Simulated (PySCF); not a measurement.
# P2 (diphosphorus): MP2/STO-6G

What is the energy change on altering one bond length of P2 (diphosphorus) at MP2/STO-6G? Input form: a Python script.

The results are computed with PySCF 2.14.0.

## (1) Starting point

P2: 2 atoms, total charge 0, spin state singlet. SMILES: `P#P`. The bond length is the measured one.

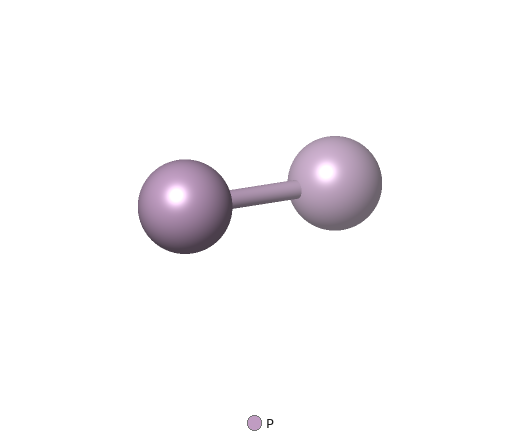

The structure, seen from a chosen angle (phosphorus pink).

## (2) A single-point energy at MP2/STO-6G

The input, run.py:

```python
from pyscf import gto, mp

mol = gto.M(
    atom='''
P      0.000000     0.000000     0.000000
P      0.000000     0.000000     3.578007
''',
    spin=0,
    basis='sto-6g',
    max_memory=1860,
    verbose=4,
    unit='bohr',
)

mf = mol.RHF()
mf.conv_tol = 1e-10
mf.kernel()
if not mf.converged:
    mf = mf.newton().run(mf.mo_coeff, mf.mo_occ)

pt = mp.MP2(mf, frozen=10).run()
e_final = pt.e_tot
print(f'total energy: {e_final:.8f} hartree')
```

Command:

```bash
$ OMP_NUM_THREADS=1 python run.py
```

The program printed:

```text
PySCF version 2.14.0

[INPUT] num. atoms = 2
[INPUT] num. electrons = 30
[INPUT] charge = 0
[INPUT] spin (= nelec alpha-beta = 2S) = 0
[INPUT] symmetry False subgroup None
[INPUT] Mole.unit = bohr
[INPUT] Symbol           X                Y                Z      unit          X                Y                Z       unit  Magmom
[INPUT]  1 P      0.000000000000   0.000000000000   0.000000000000 AA    0.000000000000   0.000000000000   0.000000000000 Bohr   0.0
[INPUT]  2 P      0.000000000000   0.000000000000   1.893399764912 AA    0.000000000000   0.000000000000   3.578007000000 Bohr   0.0

nuclear repulsion = 62.8841698744581
number of shells = 10
number of NR pGTOs = 108
number of NR cGTOs = 18
basis = sto-6g
ecp = {}

******** <class 'pyscf.scf.hf.RHF'> ********
method = RHF
initial guess = minao
damping factor = 0
level_shift factor = 0
DIIS = <class 'pyscf.scf.diis.CDIIS'>
diis_start_cycle = 1
diis_space = 8
diis_damp = 0
SCF conv_tol = 1e-10
SCF conv_tol_grad = None
SCF max_cycles = 50
direct_scf = True
direct_scf_tol = 1e-13
Set gradient conv threshold to 1e-05
Initial guess from minao.
init E= -678.713491438146
  HOMO = -0.231407044937677  LUMO = 0.035690080658281  gap/eV = 7.26808
cycle= 1 E= -678.997387073863  delta_E= -0.284  |g|= 0.0407  |ddm|= 2.37
  HOMO = -0.211158243794381  LUMO = 0.233285627953927  gap/eV = 12.09393
cycle= 2 E= -678.997574525335  delta_E= -0.000187  |g|= 0.00284  |ddm|= 0.0339
  HOMO = -0.211860185875033  LUMO = 0.232790723008109  gap/eV = 12.09957
cycle= 3 E= -678.997577324754  delta_E= -2.8e-06  |g|= 0.000363  |ddm|= 0.0066
  HOMO = -0.211954406513686  LUMO = 0.232745737174988  gap/eV = 12.10091
cycle= 4 E= -678.997577398991  delta_E= -7.42e-08  |g|= 5.7e-06  |ddm|= 0.00129
  HOMO = -0.211955978397301  LUMO = 0.232744908908087  gap/eV = 12.10093
cycle= 5 E= -678.997577399005  delta_E= -1.47e-11  |g|= 9.57e-08  |ddm|= 1.78e-05
  HOMO = -0.211955995804329  LUMO = 0.23274489767561  gap/eV = 12.10093
Extra cycle  E= -678.997577399006  delta_E= -5.68e-13  |g|= 1.3e-08  |ddm|= 1.58e-07
converged SCF energy = -678.997577399006

******** <class 'pyscf.mp.mp2.RMP2'> ********
nocc = 5, nmo = 8
frozen orbitals 10
E(RMP2) = -679.154085415145  E_corr = -0.156508016139247
E(SCS-RMP2) = -679.148961177572  E_corr = -0.15138377856615
E_corr(same-spin) = -0.0420298163087845
E_corr(oppo-spin) = -0.114478199830462
total energy: -679.15408542 hartree
```

Wall time 0.88 s (1 thread of Arm Neoverse V1, shared host); peak memory 0.12 GiB.

## (3) The distorted shape at the same level

The input, start.xyz:

```xyz
2

P      0.000000     0.000000    -2.272100
P      0.000000     0.000000     1.893400
```

The input, calc.py:

```python
from pyscf import gto, scf, mp

molecule = gto.Mole()
molecule.atom = 'start.xyz'
molecule.basis = 'sto-6g'
molecule.verbose = 3
molecule.max_memory = 1860
molecule.charge = 0
molecule.build()

mf = scf.RHF(molecule)
mf.conv_tol = 1e-10
mf.kernel()
if not mf.converged:
    mf = mf.newton().run(mf.mo_coeff, mf.mo_occ)

pt = mp.MP2(mf, frozen=10).run()
e_tot = pt.e_tot
print('E(%s) = %.9f' % ('MP2', e_tot))
```

Command:

```bash
$ OMP_NUM_THREADS=1 python calc.py
```

The program printed:

```text
converged SCF energy = -678.320974659103
E(RMP2) = -679.915461484526  E_corr = -1.59448682542327
E(SCS-RMP2) = -679.787150555838  E_corr = -1.46617589673533
E(MP2) = -679.915461485
```

It took 0.82 s on 1 thread of Arm Neoverse V1, shared host; peak memory 0.12 GiB.

## (4) What came out

At MP2/STO-6G, 10 core orbitals frozen:

| quantity | value |
| --- | --- |
| first shape: total energy | -679.15409 Eh |
| first shape: dipole moment (Hartree–Fock density) | 0.00 D |
| first shape: HOMO energy (Hartree–Fock orbitals) | -5.77 eV |
| first shape: LUMO energy (Hartree–Fock orbitals) | 6.33 eV |
| first shape: HOMO–LUMO gap (Hartree–Fock orbitals) | 12.10 eV |
| first shape: correlation energy (10 core orbitals frozen) | -156.5 mEh |
| distorted shape: total energy | -679.91546 Eh |
| distorted shape: dipole moment (Hartree–Fock density) | 0.00 D |
| distorted shape: HOMO energy (Hartree–Fock orbitals) | -0.53 eV |
| distorted shape: LUMO energy (Hartree–Fock orbitals) | 2.90 eV |
| distorted shape: HOMO–LUMO gap (Hartree–Fock orbitals) | 3.43 eV |
| distorted shape: correlation energy (10 core orbitals frozen) | -1594.5 mEh |
| energy change with the P1–P2 bond stretched from 1.893 to 4.165 Å | -20.718 eV |

**Reading.** One bond (distorted shape) is far stretched, which a spin-restricted single reference describes badly; perturbation theory on it can break down and give far too much correlation. With the P1–P2 bond stretched from 1.893 to 4.165 Å the energy falls by 20.72 eV (478 kcal/mol). The first shape isn't relaxed at this level, so the change isn't measured from a minimum. A restricted reference can't describe the breaking bond well at this length. The minimal basis adds a large error of its own.
